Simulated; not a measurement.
**Single-point calculation, with input and output: C**

System: C (slab, 2 atoms in the cell).
Method: DFT, PBE, plane waves, PAW, no spin polarisation.

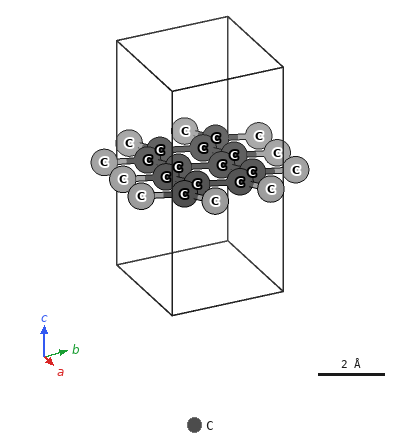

The structure as given in the input (ball-and-stick view of the 3 × 2 repeat of the cell, with the vacuum cut short, seen slightly off an axis; neighbours outside the cell are drawn fainter). An atom can appear more than once, as a periodic image.

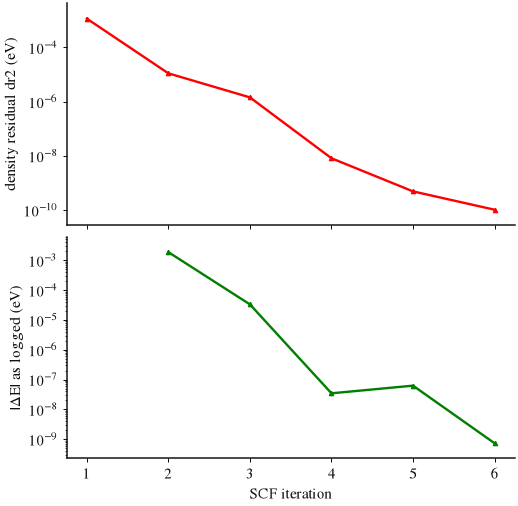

Convergence of the self-consistent field: density residual dr2 and size of the energy change against the SCF iteration. The residual falls at every step.

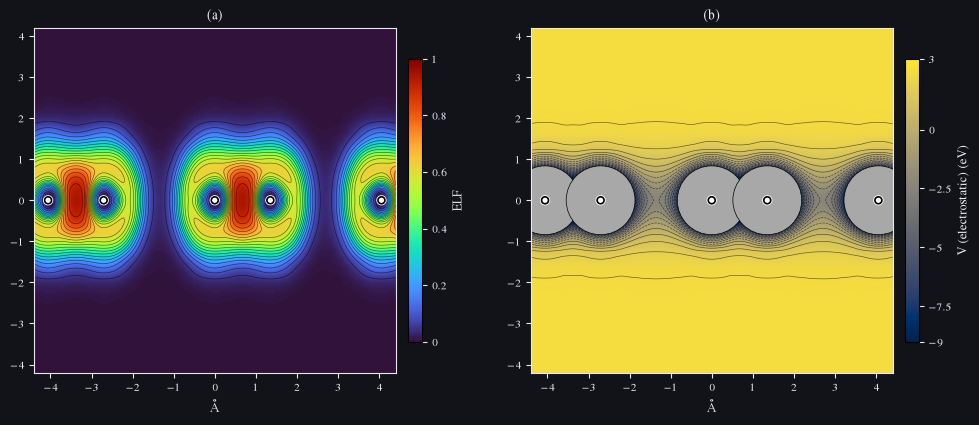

(a) electron localisation function; (b) electrostatic potential (local pseudopotential plus Hartree) felt by an electron on the (110) plane of the calculation cell, a cut from vacuum to vacuum. Circles mark the nuclei in the plane (C). Grey discs, where drawn, cover atomic cores. The section cuts through C sites. C–C (1.35 Å): the ELF peaks at about 0.95 between the atoms; a multiple bond by its length, whose ELF region spreads away from the axis. The fields are those of the smooth PAW valence density.

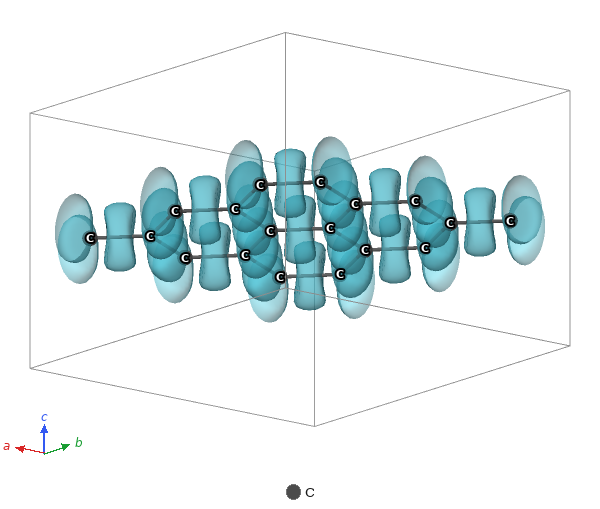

Isosurface of the ELF at 0.7 (cyan), seen at an oblique angle. Core shells and regions of very low density are left out. Sticks mark near contacts. Profiles from the grid: C–C (1.35 Å): the ELF peaks at about 0.95 between the atoms (a multiple bond by its length, whose ELF region spreads away from the axis).

The input and output of the run follow.

**Input file**
```yaml
crystal:
  lattice:
    - [2.3431854144, 0.0, 0.0]
    - [-1.1715927072, 2.0292580947, 0.0]
    - [0.0, 0.0, 16.0]
  atoms:
    - { symbol: C, position: [0.3333333333, 0.6666666667, 0.5] }
    - { symbol: C, position: [0.6666666667, 0.3333333333, 0.5] }
kpoints:
  mp_grid: { grid: [21, 21, 1] }
  band_path:
    path:
      - [0.0, 0.0, 0.0]
      - [0.5, 0.0, 0.0]
      - [0.3333333333, 0.3333333333, 0.0]
      - [0.0, 0.0, 0.0]
      - [0.0, 0.0, 0.5]
      - [0.5, 0.0, 0.5]
      - [0.3333333333, 0.3333333333, 0.5]
      - [0.0, 0.0, 0.5]
      - [0.5, 0.0, 0.5]
    npoints: 8
scf:
  occupations: { method: fermi_dirac, width: 0.05 }
  n_extra_bands: 32
hamiltonian:
  xc: pbe
  pseudopotentials: { kind: paw }
output:
  forces: true
  stress: true
  eigenvalues: true
  write_density: true
  write_potential: true
  elf: true
  volumetric_format: npy
efield:
  axis: 3
  amplitude: 0
  dipole_correction: true
```

Run as:
```bash
dft run input.yaml --threads 1 --pin off --max-ram 3584MiB --backend cpu --events-out ev --progress --plain --runs-dir out
```

**Output**
```
scf.n_extra_bands = 32 over 4 filled bands (N_el = 8.0): the run solves 36 bands
Engine: dft, x86_64-unknown-linux-gnu
Pseudopotentials: kind: paw
Pseudopotential: C, paw, valence charge 4, recommended cutoff 420 eV (normal), C.paw
Functional definition: PBE
  parameter kappa = 0.804
  parameter beta = 0.06672455060314922
  exchange = pbe_x(kappa = kappa, mu = beta*pi^2/3)
  correlation = pbe_c(beta = beta)
Crystal: 2 atoms, lattice volume = 76.079 Å³
Basis set: ecut = 420 eV, 1433 PW (Γ), exchange–correlation on 32×32×216 points (8 copies of the dense FFT grid, shifted against one another)
Bands: 36, of which v1, the nominal top of the filled ones, is band 4 counted from 1 (3 counted from 0)
Symmetry: 12 space group operations
k-points: 48 of 441
Non-local potential: C, projectors of the file, l = 0: 2, l = 1: 2, l = 2: 1
PAW form: soft (Blöchl's): semilocal exchange-correlation on the pseudo side does not see the compensation charge
PAW one-centre angular grid: C, 110 points (default); XC on 64 Gauss nodes
Initial density: superposition of atomic densities (neutral atoms: chi_scale 0, normalization atom), corrected by the library's trained network
Initial wavefunctions: pseudopotential atomic-orbital guess
Functional: x = pbe(κ = 0.804, μ = 0.2195149727645171), c = pbe(β = 0.06672455060314922)
SCF iter   1: F=—  HF=-501.494079 eV  |F-HF|=—  |Δ(HF+E_count)|=         —  Δρ=1.13e-3  dr2=1.16e-3  ethr=1.77e-3  p=0.000 e·Å  D=7.69e-14 V/Å  ΔV_dip=-0.00 eV  dr2_dipole=4.15e-12  V_vac-E_F(+/−)=3.63/3.63 eV  ⟨swp⟩=6.4  Hψ=6597  notcnv=0  defer=1034
efield: sawtooth ramp at fractional position 0.9500 (placed from the atoms, in the widest stretch of the axis that holds none; the zero of the levels goes with the place), width 0.1000; the density the first Hamiltonian is built on has a dipole p = 0.000 e·Å; the dipole correction subtracts the counter field D = 7.69e-14 V/Å, which shifts the + side's vacuum level by -0.00 eV against the − side's; the planar-averaged density in the ramp window peaks in size at 1.2e-4 e/Å³
preconditioner: auto → LDOS  [metal: Δε(μ)=0.000 eV  Ē_g=29.829 eV  σ=0.050 eV  W_gap=0.00  n_scr=8 (ndim 8)  ℏωp=12.0 eV  f_vac=0.743  D(μ)=0.09/eV (n_scr^D=2)  β→1.0]
SCF iter   2: F=—  HF=-501.495955 eV  |F-HF|=—  |Δ(HF+E_count)|=   1.88e-3  Δρ=9.35e-5  dr2=1.11e-5  ethr=1.45e-5  p=-0.000 e·Å  D=-3.25e-6 V/Å  ΔV_dip=0.00 eV  dr2_dipole=3.35e-11  V_vac-E_F(+/−)=3.78/3.78 eV  ⟨swp⟩=2.8  Hψ=2619  notcnv=0  defer=1183
SCF iter   3: F=—  HF=-501.495988 eV  |F-HF|=—  |Δ(HF+E_count)|=   3.32e-5  Δρ=3.93e-5  dr2=1.44e-6  ethr=1.39e-7  p=0.000 e·Å  D=6.05e-6 V/Å  ΔV_dip=-0.00 eV  dr2_dipole=9.35e-11  V_vac-E_F(+/−)=3.77/3.77 eV  ⟨swp⟩=2.0  Hψ=1044  notcnv=0  defer=1183
iter 4 did not close the SCF: its close was put off for the readings that it lacked (scf_convergence_deferred on its scf_iter line)
SCF iter   4: F=-501.495988 eV  HF=-501.495988 eV  |F-HF|=6.27e-8  |Δ(HF+E_count)|=   3.46e-8  Δρ=3.59e-6  dr2=8.16e-9  ethr=1.80e-8  p=-0.000 e·Å  D=-4.40e-6 V/Å  ΔV_dip=0.00 eV  dr2_dipole=4.69e-11  V_vac-E_F(+/−)=3.77/3.77 eV  ⟨swp⟩=2.2  Hψ=973  notcnv=0  defer=1183
iter 5 did not close the SCF: its close was put off for the readings that it lacked (scf_convergence_deferred on its scf_iter line)
SCF iter   5: F=-501.495988 eV  HF=-501.495988 eV  |F-HF|=5.57e-10  |Δ(HF+E_count)|=   6.25e-8  Δρ=5.03e-7  dr2=4.89e-10  ethr=1.02e-10  p=0.000 e·Å  D=5.33e-6 V/Å  ΔV_dip=-0.00 eV  dr2_dipole=6.89e-11  V_vac-E_F(+/−)=3.77/3.77 eV  ⟨swp⟩=2.2  Hψ=731  notcnv=0  defer=1183
SCF iter   6: F=-501.495988 eV  HF=-501.495988 eV  |F-HF|=8.80e-11  |Δ(HF+E_count)|=  7.33e-10  Δρ=2.23e-7  dr2=1.03e-10  ethr=6.12e-12  p=-0.000 e·Å  D=-2.49e-6 V/Å  ΔV_dip=0.00 eV  dr2_dipole=1.51e-11  V_vac-E_F(+/−)=3.77/3.77 eV  ⟨swp⟩=13.0  Hψ=13206  notcnv=0
SCF 1 converged in 6 iterations: F = -501.495988 eV  dr2 = 1.03e-10
  greatest PAW one-centre occupation: 0.709 electrons in one spin orbital (limit 2), on the C atom at site 0 (counted from 0), in its partial waves of l = 0
NSCF: frozen V_eff on 65 k-points
efield: sawtooth ramp at fractional position 0.9500 (kept from the solve that this one continues, or follows in the run), width 0.1000; the density the first Hamiltonian is built on has a dipole p = -0.000 e·Å; the dipole correction subtracts the counter field D = -2.49e-6 V/Å, which shifts the + side's vacuum level by +0.00 eV against the − side's; the planar-averaged density in the ramp window peaks in size at 7.3e-8 e/Å³
WARN: The output density's exchange-correlation potential varies sharply where the density is thin. Do not read a vacuum level from v_tot or v_xc, or from such a field of the output density. On a cell that repeats whose density bears no net charge and no dipole along the vacuum's axis use v_es (v_loc + v_h of the components); under efield.dipole_correction with no amplitude use v_es + v_field, which holds any external_charges[].barrier, or the levels of the report's work_function block, which leave it out; under a non-zero efield.amplitude the vacuum is tilted and has no level; on a cell that repeats and bears such a dipole with no correction it is tilted too, and efield.dipole_correction with no amplitude gives each side of its ramp a level where efield: is served; in a cell that repeats whose density bears a net charge (total_charge, or a fill off its count) it is curved and has none; of a slab under crystal.periodic whose density bears no net charge use v_es, which has a level on each side, short of where the two are joined; of another it falls or rises all the way out and has none; of a slab beside external_charges read slab_vacuum_level instead, which it has where they leave it neutral. The grid or the basis barely resolves most such structure, and the values can differ between equally converged runs; as a rule a tighter scf.convergence.dr2_threshold does not remove it. Where the density itself ripples (under the LDA too) a higher basis.ecutwfc lessens it. The files hold the spikes' plane waves up to the density's cutoff. Files: v_tot_of_output_density and the like, and their columns of v_z.tsv (output.write_potential); v_xc_of_output_density and the like, and their columns of v_comp_z.tsv (output.write_potential_components). Measured: with its Gaussian average of σ = 0.25 Å subtracted twice, the exchange-correlation potential is over 0.1 eV at 66 of the grid points where the equally averaged density (valence and model cores) is under 1e-3 e/Å³, and 0.265 eV at the most among them, at an averaged density of 1.5e-7 e/Å³. The input density's (outcome.potential() and, of a run that writes arrays, v_tot and v_xc) is over 0.1 eV, so measured, at 9 points of its own thin density, 0.144 eV at the most. See output.write_potential in the manual, Limitations
SCF converged after 6 iterations
Free energy (F): -501.495988 eV
Harris-Foulkes:  -501.495988 eV  (|F-HF|=8.80e-11)
Internal energy: -501.495359 eV  (E = F + TS)
E sigma→0 (E₀):  -501.495674 eV
Entropy (-TS):   -0.000629 eV (-0.314 meV/atom)
Fermi energy:    -1.259834 eV
Dipole field:    D = 0.000006 V/Å  (p = 0.000003 e·Å, saw-weighted, corrected)
Work function:   Φ+ = 3.7719 eV   Φ− = 3.7720 eV
Levels:          The Fermi level and band energies are counted from a zero that moves with the ramp; work functions are not
--- Per-component energies (eV) ---
  E_band       = -88.028192
  E_kinetic    = 191.252101
  E_local      = -2819.533929  (includes V_loc(G=0)·N_el)
  E_nonlocal   = 57.145084
  E_hartree    = 1309.940087
  E_xc         = -98.424706
  E_vxc        = -121.988709  (∫ρ·V_xc dr)
  E_paw        = -199.651368  (= ΣΔE_a)
  E_vpaw       = -14.782910  (= ΣTr[D̂ρ^β])
  E_aug_tail   = 0.000020  (compensation charges beyond the density's cutoff)
  E_efield     = 0.000000  (sawtooth field / dipole correction)
  E_vefield    = 0.000000  (∫n·V_field dr)
  E_ewald      = 1057.777352
  E_smearing   = -0.000629  (= −TS)
  E_closure    = 0.000000  (closes the sum)
  Σ components = -501.495988   (vs F -501.495988, Δ=0.00e0)
--- Forces (eV/Å), atoms counted from 1 ---
  atom   1  C      0.00000000    -0.00000000    -0.00001496
  atom   2  C      0.00000000     0.00000000    -0.00001496
  max |Σ_I F_I| component: 2.99e-5 eV/Å
--- Stress (GPa, compression-positive) ---
       16.585968       0.000000       0.000000
        0.000000      16.585968       0.000000
        0.000000      -0.000000      -0.010446
  P = ⅓ Tr σ = 11.0538 GPa (110.538 kbar)
--- Band table (eV; the first three rows and the last of 48) ---
  k-point 0: bands = ["-22.0446", "-9.9709", "-4.2138", "-4.2138", "1.4920", "2.3776", "2.8528", "4.4393", "5.1447", "7.8648", "8.1282", "8.1282", "8.8193", "12.1247", "12.5578", "13.8078", "14.8566", "18.4323", "20.0527", "23.2608", "25.3046", "27.5420", "29.1650", "29.1650", "31.8929", "32.8048", "32.8048", "35.9730", "36.1725", "36.8710", "36.8710", "37.4977", "37.4977", "38.1139", "38.2479", "38.5372"]
  k-point 1: bands = ["-21.9861", "-9.8984", "-4.4484", "-4.3504", "1.5723", "2.4592", "2.9350", "4.5207", "5.2249", "7.9449", "8.1599", "8.3978", "8.9094", "11.8912", "12.6350", "13.8902", "14.9319", "18.5012", "20.1361", "23.4608", "25.3127", "27.6171", "28.5689", "28.5769", "31.1217", "33.5428", "33.8426", "34.3017", "35.5371", "35.7634", "35.9005", "36.2434", "36.4633", "36.7633", "37.3246", "37.5932"]
  k-point 2: bands = ["-21.8109", "-9.6814", "-5.1080", "-4.7224", "1.8135", "2.7041", "3.1816", "4.7649", "5.4658", "8.1846", "8.2300", "9.1678", "9.1690", "11.2249", "12.8659", "14.1355", "15.1681", "18.7022", "20.3821", "24.0170", "25.1432", "27.2594", "27.4327", "27.8442", "31.1603", "31.3071", "32.6097", "32.7232", "34.0846", "34.3428", "34.7860", "34.8245", "35.0069", "35.1728", "36.1094", "36.2350"]
  k-point 47: bands = ["-14.3075", "-14.3075", "-13.0021", "-1.2598", "-1.2598", "9.5867", "12.5583", "12.5583", "12.9273", "14.3508", "14.3508", "14.8146", "14.8146", "14.8660", "15.1081", "16.1484", "16.1484", "16.4314", "16.4314", "16.4727", "17.3523", "18.2266", "18.2266", "18.9198", "19.7514", "19.7514", "21.1260", "21.3905", "21.3905", "22.0764", "24.3418", "24.3418", "26.0861", "26.0861", "26.1785", "26.6231"]
```

**File rho_z.tsv**
```
# z_ang	rho[e/angstrom^3]
# format = dft-planar-average/11
# lattice	2.343185414	0.000000000	0.000000000
# lattice	-1.171592707	2.029258095	0.000000000
# lattice	0.000000000	0.000000000	16.000000000
# sites	2
# site	6	0.000000000	1.352838730	8.000000000
# site	6	1.171592707	0.676419365	8.000000000
0.000000	6.994104e-8
0.148148	-1.542873e-9
0.296296	5.148445e-8
0.444444	8.617155e-10
0.592593	6.537354e-8
0.740741	-1.032528e-8
0.888889	6.538932e-8
1.037037	-4.938651e-9
1.185185	6.541068e-8
1.333333	-4.143361e-9
1.481481	6.361500e-8
1.629630	-2.887066e-9
1.777778	7.275377e-8
1.925926	-7.908801e-9
2.074074	6.962836e-8
2.222222	7.029174e-9
2.370370	8.716379e-8
2.518519	-3.675390e-9
2.666667	9.100358e-8
2.814815	6.422971e-8
2.962963	1.718319e-7
3.111111	7.823582e-8
3.259259	2.758735e-7
3.407407	4.592405e-7
3.555556	8.101575e-7
3.703704	9.799078e-7
3.851852	1.946423e-6
4.000000	3.646555e-6
4.148148	6.162633e-6
4.296296	9.556946e-6
4.444444	1.705524e-5
4.592593	3.077126e-5
4.740741	5.233117e-5
4.888889	8.660629e-5
5.037037	1.500635e-4
5.185185	2.622353e-4
5.333333	4.457081e-4
5.481481	7.486075e-4
5.629630	1.277820e-3
5.777778	2.188466e-3
5.925926	3.701632e-3
6.074074	6.233942e-3
6.222222	1.058033e-2
6.370370	1.799725e-2
6.518519	3.045339e-2
6.666667	5.140706e-2
6.814815	8.675300e-2
6.962963	1.452847e-1
7.111111	2.394301e-1
7.259259	3.856632e-1
7.407407	5.967400e-1
7.555556	8.628756e-1
7.703704	1.142488e0
7.851852	1.366366e0
8.000000	1.454119e0
8.148148	1.366366e0
8.296296	1.142488e0
8.444444	8.628760e-1
8.592593	5.967404e-1
8.740741	3.856636e-1
8.888889	2.394303e-1
9.037037	1.452848e-1
9.185185	8.675305e-2
9.333333	5.140710e-2
9.481481	3.045343e-2
9.629630	1.799729e-2
9.777778	1.058035e-2
9.925926	6.233957e-3
10.074074	3.701645e-3
10.222222	2.188477e-3
10.370370	1.277826e-3
10.518519	7.486101e-4
10.666667	4.457110e-4
10.814815	2.622386e-4
10.962963	1.500647e-4
11.111111	8.660601e-5
11.259259	5.233168e-5
11.407407	3.077248e-5
11.555556	1.705544e-5
11.703704	9.556314e-6
11.851852	6.162715e-6
12.000000	3.647266e-6
12.148148	1.946452e-6
12.296296	9.793437e-7
12.444444	8.101738e-7
12.592593	4.597777e-7
12.740741	2.758811e-7
12.888889	7.776478e-8
13.037037	1.718383e-7
13.185185	6.467652e-8
13.333333	9.100956e-8
13.481481	-4.078667e-9
13.629630	8.716881e-8
13.777778	7.417726e-9
13.925926	6.963345e-8
14.074074	-8.267001e-9
14.222222	7.275868e-8
14.370370	-2.534796e-9
14.518519	6.361954e-8
14.666667	-4.473342e-9
14.814815	6.541546e-8
14.962963	-4.609011e-9
15.111111	6.539393e-8
15.259259	-1.063868e-8
15.407407	6.537725e-8
15.555556	1.177704e-9
15.703704	5.148642e-8
15.851852	-1.852649e-9
```

**Results in brief**

| quantity | value |
| --- | --- |
| outcome | converged |
| electrons treated | 8 |
| free energy | −501.4960 eV |
| Fermi energy | −1.260 eV |
| largest force (length of the vector) | under 0.001 eV/Å |
| hardware | 1 thread of Intel Xeon @ 2.50GHz (Skylake/Cascade Lake), 32 GiB of memory available, shared host |
| wall time | 19 s |
| peak memory | 0.45 GiB |

**Remarks**

Settings chosen away from the usual ones: magnetization = null, scf.n_extra_bands = 32. The program warns: the exchange-correlation potential is rough where the density is thin.
